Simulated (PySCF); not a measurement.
**C₆H₁₁ClOSi₂: density, localisation and related maps**

Input file:

```
{"job": {"kind": "nmr", "xc": "PBE0", "basis": "pcSseg-1"}, "charge": 0, "multiplicity": 1}
C     -4.867135    -0.289624     1.380450
C     -3.863983    -0.115260     0.353858
C     -3.028334     0.031353    -0.502599
Si    -1.740758     0.263893    -1.804845
C     -0.126352    -0.451800    -1.140572
C      0.925023     0.265195    -0.752720
Si     2.518663    -0.467575    -0.096957
Cl     3.693076    -1.173903    -1.600779
O      3.238436     0.804696     0.601143
C      4.541210     0.923332     1.094514
H     -5.686995    -0.899679     1.001241
H     -4.430562    -0.782818     2.249050
H     -5.260074     0.680397     1.685085
H     -1.584680     1.698153    -2.075063
H     -2.144776    -0.469291    -3.012524
H     -0.062725    -1.531556    -1.063855
H      0.867578     1.345393    -0.821339
H      2.355902    -1.591190     0.824981
H      5.267832     0.570638     0.359043
H      4.656794     0.341949     2.012034
H      4.722939     1.976547     1.309383
```

Command:

```sh
OMP_NUM_THREADS=1 python probes_run.py task.json out
```

Geometry: GFN2-xTB.

Theory: PySCF 2.14.0, PBE0/pcSseg-1, SCF density, gas phase, non-relativistic.

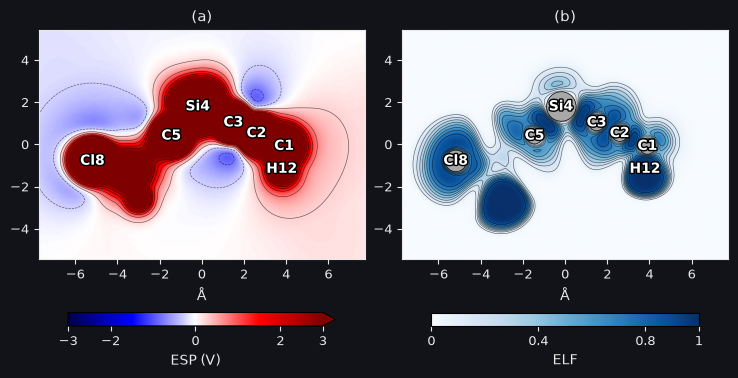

Figure 1. (a) electrostatic potential; (b) electron localisation function on the plane of atoms C2, C1 and H12. Grey discs cover the atomic cores in the ELF map.

**Interpret the plot.**

- The section cuts through C, Si, Cl and H sites.
- C–C (1.21 Å): the ELF peaks at about 0.85 between the atoms; a multiple bond.
- C–Si (1.85 Å): the ELF peaks at about 0.95 between the atoms (a covalent bond).
- C–H (1.09 Å): the ELF climbs to about 1 towards the hydrogen, as it does in any bond to H: a covalent bond by its length.
- The ELF also peaks beside Cl8, away from the bonds: lone-pair regions.
- In this plane, outside the dense part of the molecule, the potential is most negative (−0.9 V) near C3.

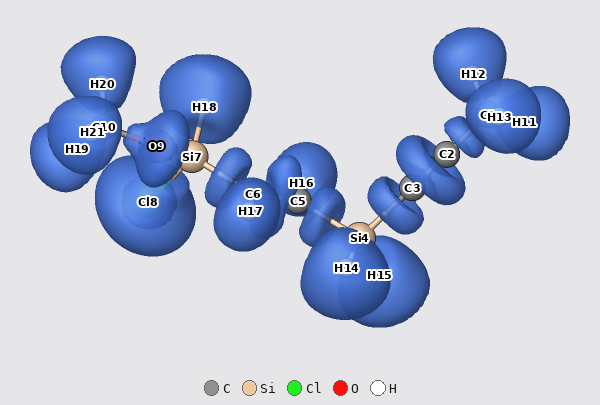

Figure 2. Isosurface of the electron localisation function at 0.75 (blue), seen at a tilt. Core shells and regions of very low density are left out.

**Identify the bonds, lone pairs and shells in this picture.**

The surface consists of three regions between bonded C–C atoms (shared pairs), three regions between bonded C–Si atoms (shared pairs), eleven regions around hydrogen nuclei, one region on Cl in which the atom's valence shell and bonds are merged and one region on O in which the atom's valence shell and bonds are merged.


 C–O (1.40 Å): the ELF peaks at about 0.90 between the atoms: a shared but strongly polarised pair.

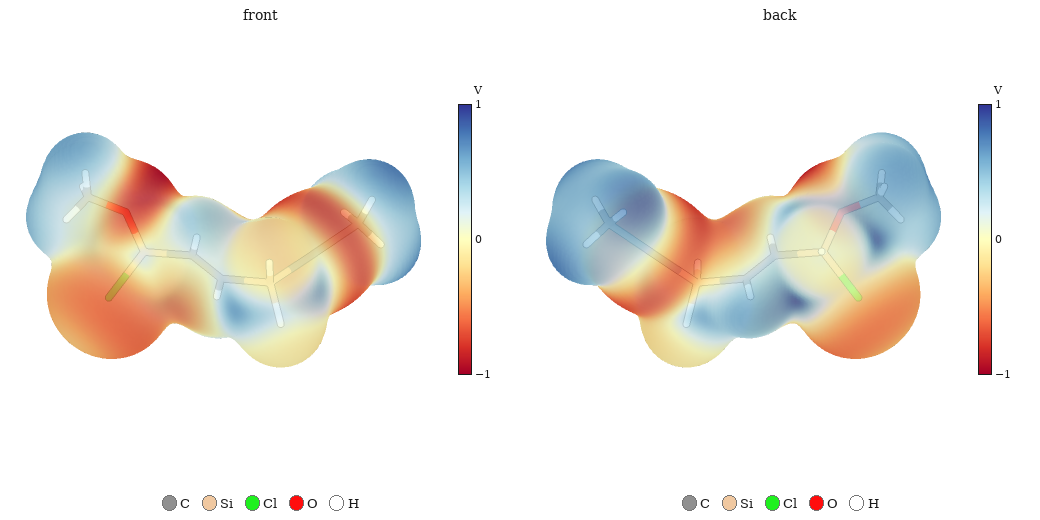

Figure 3. The molecular electrostatic potential painted on the density surface at 0.001 e/bohr³, seen from the front and from behind; the colour scale runs from red (negative) to blue (positive).

**Which sites attract a positive test charge, and which a negative one?**

A positive charge is drawn to the negative regions and a negative charge to the positive ones. The most negative region (about −0.9 V) lies over O9, the most positive (about +0.8 V) over Si7, H11, H12 and H13.

Timing: the PBE0/pcSseg-1 NMR shielding run behind this (21 atoms in its input) needed 75 s on one thread of Intel Xeon Platinum 8488C, with a peak memory of 1.1 GiB. The host was shared with other jobs.
